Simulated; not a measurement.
# Calculations on BC₁₈

### Relaxation

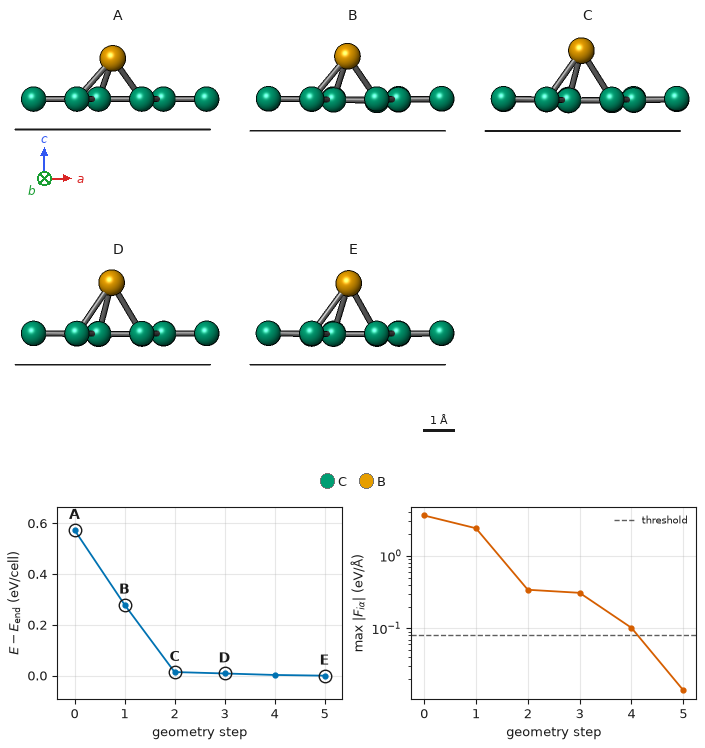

Frames of a relaxation of a slab of composition BC$_{18}$, marked on the history of the run. Style: ball-and-stick. Shown: the cell of the calculation, outlined in the plane, without the vacuum (origin shifted), along the b axis.

It is B on graphene monolayer, set down by a guess. The run prepares the start of a later molecular dynamics calculation, from a guessed geometry.

The calculation used DFT PBE, scalar-relativistic, plane waves, PAW. (plane-wave cutoff 420 eV; k-point mesh 2 × 2 × 1; occupations fermi dirac; smearing width 0.02 eV; collinear spin; atoms relaxed in a fixed cell; force threshold 0.08 eV/Å; at most 25 steps)

What happens along the run?

The B atom moves most relative to the structure's centre: 0.30 Å at 10° to the normal (+c side). Largest moves by element: B 0.30 Å, C 0.04 Å. The cell stays as it was. Among the contacts that change: B–C 1.646 → 1.956 Å, B–C 1.830 → 2.098 Å, C–C 1.424 → 1.437 Å. Among the angles between lasting bonds that change: C–C–B 125.5° → 120.3°. The energy falls by 0.574 eV per cell of the calculation in 5 geometry steps. Largest force component: 3.6 eV/Å at the start, 0.014 eV/Å at the end. The program noted that the starting moments weren't kept. From step 0 to 1: the B atom moves most (0.07 Å), energy −0.294 eV per cell of the calculation. From step 1 to 2: the B atom moves most (0.20 Å), energy −0.265 eV per cell of the calculation. From step 2 to 3: the B atom moves most (0.07 Å), energy −5.6 meV per cell of the calculation. From step 3 to 5: the B atom moves most (0.14 Å), energy −8.7 meV per cell of the calculation.

Limits of the set-up: the k-point mesh may be coarse for a cell with partly filled bands; the periodic images lie only 7.4 Å apart, so the values are limited by the cell's size.

### Dynamics

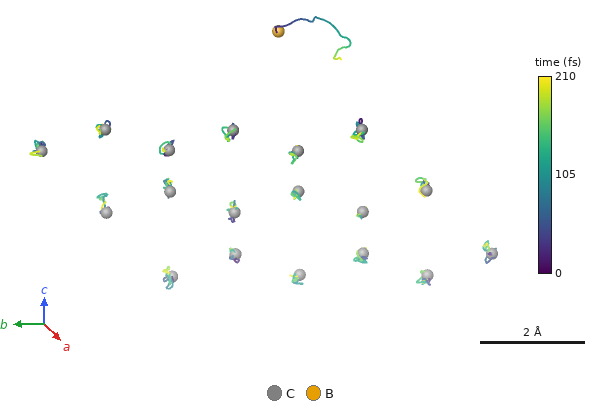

Molecular dynamics of B on graphene monolayer (19 atoms in the cell), 210 fs long. Lines trace each atom's path, coloured by time; spheres stand at the starting positions. Seen from a free direction in the simulation cell, with the vacuum cut short.

Theory: DFT PBE, scalar-relativistic, plane waves, PAW. Run with plane-wave cutoff 420 eV; k-point mesh 2 × 2 × 1; Fermi-Dirac smearing 0.02 eV; spin collinear; Langevin thermostat (NVT); set temperature 1200 K; time step 1.5 fs; friction 0.05 per fs.

Input file:
```yaml
crystal:
  lattice:
    - [7.398, 0.0, 0.0]
    - [-3.699, 6.406856, 0.0]
    - [0.0, 0.0, 11.0]
  atoms:
    - { symbol: C, position: [-0.00025831, -0.00118997, 0.08783129] }
    - { symbol: C, position: [0.22276458, 0.11048196, 0.08751809] }
    - { symbol: C, position: [-0.0009594, 0.33420932, 0.08758354] }
    - { symbol: C, position: [0.22332728, 0.44581001, 0.08795249] }
    - { symbol: C, position: [-0.00042684, 0.6668441, 0.09024125] }
    - { symbol: C, position: [0.22182842, 0.77783923, 0.09017523] }
    - { symbol: C, position: [0.333393, -0.0001621, 0.08967687] }
    - { symbol: C, position: [0.55539378, 0.11140312, 0.09016815] }
    - { symbol: C, position: [0.33443065, 0.33350381, 0.08782673] }
    - { symbol: C, position: [0.55602577, 0.4451515, 0.09012008] }
    - { symbol: C, position: [0.33361282, 0.66814992, 0.09055662] }
    - { symbol: C, position: [0.55510728, 0.77812534, 0.09076574] }
    - { symbol: C, position: [0.66507386, -0.00038448, 0.09054799] }
    - { symbol: C, position: [0.88742414, 0.10991314, 0.08794813] }
    - { symbol: C, position: [0.66638995, 0.33365704, 0.09023057] }
    - { symbol: C, position: [0.88763895, 0.44559382, 0.09001677] }
    - { symbol: C, position: [0.66626698, 0.66696947, 0.09038903] }
    - { symbol: C, position: [0.88808149, 0.77720508, 0.09013202] }
    - { symbol: B, position: [0.07806481, 0.2543337, 0.2394105] }
magnetization:
  spin_polarized: true
basis:
  ecutwfc: 420.0
kpoints:
  mp_grid: { grid: [2, 2, 1] }
hamiltonian:
  xc: pbe
scf:
  occupations: { method: fermi_dirac, width: 0.02 }
  lower_state_search: "off"
md:
  timestep: 1.5
  n_steps: 140
  ensemble: nvt_langevin
  temperature: 1200.0
  initial_velocities: maxwell_boltzmann
  seed: 202643
  friction: 0.05
```

Command:
```bash
dft run input.yaml --threads 1 --pin off --max-ram 3072MiB --backend cpu --events-out ev --progress --plain --runs-dir out
```

Q: Describe the motion.

A: In the second half of the run the atoms are, in the root-mean-square, this far from where they began (common drift taken out): B 1.30 Å, C 0.19 Å. Against the typical shortest distance between atoms in the first frame, about 1.4 Å, the B atoms wander away from their sites and keep going, while the C atoms only vibrate. 1 of the 19 free atoms end more than three quarters of that spacing from the start. Bond changes: 2 B–C bonds form between 108 fs and 130 fs; one B–C bond breaks at about 154 fs. The mean temperature in the second half is 1270 K (standard deviation 198 K). The potential energy still changes at the end, so equilibrium isn't shown. The potential energy in the second half lies on average 177 meV per atom above the first frame.

Limits of the set-up: the k-point mesh may be coarse for a cell with partly filled bands; the periodic images lie only 7.4 Å apart, so the values are limited by the cell's size.

The run took 16 min on 1 thread of Intel(R) Xeon(R) Platinum 8259CL CPU @ 2.50GHz (Skylake/Cascade Lake), with other jobs on the host, peak memory 0.94 GiB.

### Dynamics

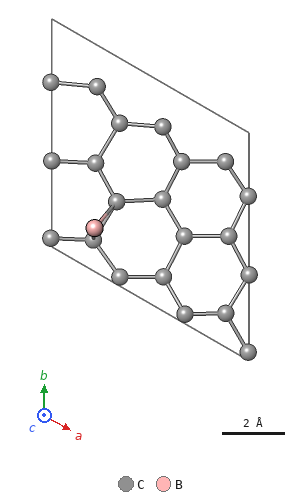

Starting frame of a dynamics run of B on graphene monolayer (19 atoms in the cell). It starts from the last geometry of an earlier run, with fresh velocities. A ball-and-stick model of the simulation cell, with the vacuum cut short, seen along the c axis. Bonds to atoms that aren't drawn are left out.

Method: DFT PBE, scalar-relativistic, plane waves, PAW.

The input:
```yaml
crystal:
  lattice:
    - [7.398, 0.0, 0.0]
    - [-3.699, 6.406856, 0.0]
    - [0.0, 0.0, 11.0]
  atoms:
    - { symbol: C, position: [-0.00385929, 0.03526877, 0.08509569] }
    - { symbol: C, position: [0.21189626, 0.13526823, 0.07215828] }
    - { symbol: C, position: [0.00110131, 0.37716432, 0.09235491] }
    - { symbol: C, position: [0.22311446, 0.47803945, 0.08640238] }
    - { symbol: C, position: [-0.00341659, 0.71989401, 0.08442966] }
    - { symbol: C, position: [0.23119082, 0.81807513, 0.10119081] }
    - { symbol: C, position: [0.34591795, 0.04041498, 0.08390972] }
    - { symbol: C, position: [0.56719006, 0.15141239, 0.07730443] }
    - { symbol: C, position: [0.3296467, 0.36251629, 0.09376298] }
    - { symbol: C, position: [0.56253874, 0.48958798, 0.07357944] }
    - { symbol: C, position: [0.34502066, 0.71423155, 0.09526878] }
    - { symbol: C, position: [0.56376567, 0.80804107, 0.10913999] }
    - { symbol: C, position: [0.67571426, 0.04175115, 0.10098155] }
    - { symbol: C, position: [0.88247028, 0.14903716, 0.09818393] }
    - { symbol: C, position: [0.67262743, 0.3824809, 0.08092813] }
    - { symbol: C, position: [0.89767437, 0.49497627, 0.08808432] }
    - { symbol: C, position: [0.65926979, 0.70314868, 0.09736468] }
    - { symbol: C, position: [0.88116323, 0.8139307, 0.09484076] }
    - { symbol: B, position: [0.21792779, 0.19046989, 0.22942912], spin: 1.0 }
magnetization:
  spin_polarized: true
basis:
  ecutwfc: 420.0
kpoints:
  mp_grid: { grid: [2, 2, 1] }
hamiltonian:
  xc: pbe
scf:
  occupations: { method: fermi_dirac, width: 0.02 }
  lower_state_search: "off"
md:
  timestep: 1
  n_steps: 40
  ensemble: nvt_langevin
  temperature: 1800.0
  initial_velocities: maxwell_boltzmann
  seed: 801207
  friction: 0.005
```

Run as
```bash
dft run input.yaml --threads 1 --pin off --max-ram 3072MiB --backend cpu --events-out ev --progress --plain --runs-dir out
```

> Predict how the run goes.

Over the second half the temperature averages 1294 K (spread ±100 K). The potential energy in the second half lies on average 48.6 meV per atom above the first frame. Root-mean-square distances from the starting positions over the second half, with the common drift of all atoms taken out: B 0.74 Å, C 0.23 Å. The run lasts only 40 fs, too short to tell vibration from diffusion.

Along the run (each row but the first and the last is the mean over the interval that it begins):

| time (fs) | potential energy (meV/atom) | T (K) |
| --- | --- | --- |
| 0.0 | 0.0 | 1705 |
| 4.0 | 39.6 | 1695 |
| 8.0 | 51.1 | 1493 |
| 12.0 | 43.0 | 1478 |
| 16.0 | 40.9 | 1360 |
| 20.0 | 40.1 | 1349 |
| 24.0 | 40.2 | 1351 |
| 28.0 | 72.0 | 1120 |
| 32.0 | 51.4 | 1303 |
| 36.0 | 40.0 | 1340 |
| 40.0 | 46.6 | 1325 |

The paths of the atoms:

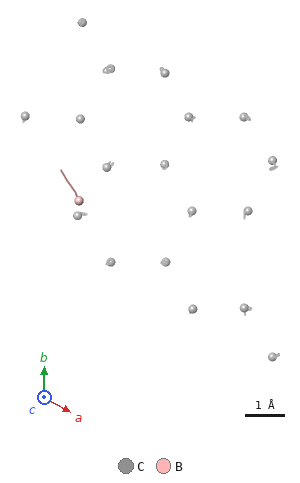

Limits of the set-up: the k-point mesh may be coarse for a cell with partly filled bands; the periodic images lie only 7.4 Å apart, so the values are limited by the cell's size.
